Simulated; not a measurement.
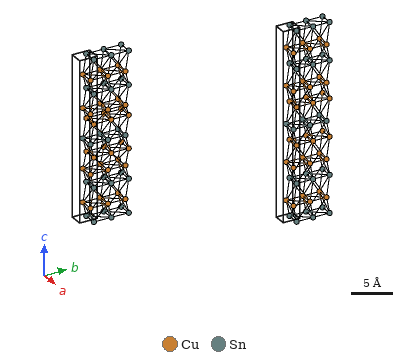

Two geometries of crystalline Cu$_{3}$Sn$_{2}$ (a generated structure, set up in P-6m2) (coarse preliminary run), drawn at one scale. One is the start of a relaxation, the other its converged end. The picture is a ball-and-stick view of the cell of the calculation, repeated 2 × 3 × 1 with one cell outlined, seen slightly off an axis.

Method: DFT PBE, scalar-relativistic, plane waves, PAW. Settings: plane-wave cutoff 420 eV; k-point mesh 6 × 6 × 1; occupations gaussian; smearing width 0.1 eV; no spin polarisation; cell and atoms relaxed; force threshold 0.04 eV/Å; at most 70 steps.

### Which geometry has the lower energy?

The left one is the relaxed one. The largest moves relative to the cell, 0.29 Å, are those of Cu atoms. By element the largest moves are Cu 0.29 Å, Sn 0.22 Å. Cell: a = b 2.995 → 3.170 Å (+5.8 %), c 24.321 → 20.664 Å (−15.0 %). Volume −4.8 %. Some distances before and after: Cu–Cu 2.984 → 2.514 Å, Cu–Sn 2.984 → 2.803 Å, Sn–Sn 2.995 → 3.170 Å, Cu–Cu 2.995 → 3.170 Å. The space group stays P-6m2 (No. 187). After 5 accepted moves (6 points after the start) the energy has fallen by 1.757 eV per cell of the calculation. Largest force component: 0.58 eV/Å at the start, 0.021 eV/Å at the end. The pressure goes from −1.56 to 0.27 GPa. At 1 point the geometry stayed and the basis and grid were re-selected for the new cell (energy shift of 1.0 meV per cell of the calculation at most each time).

Timing: the PBE cell relaxation behind this (10 atoms in its input) needed 3 min (wall time) on one thread of Intel Xeon at 2.5 GHz (Skylake/Cascade Lake), with a peak memory of 0.55 GiB. Launch command: `dft run input.yaml --threads 1 --pin off --max-ram 2560MiB --backend cpu --events-out ev --progress --plain --runs-dir out`. The host was shared, and the program was a development build.
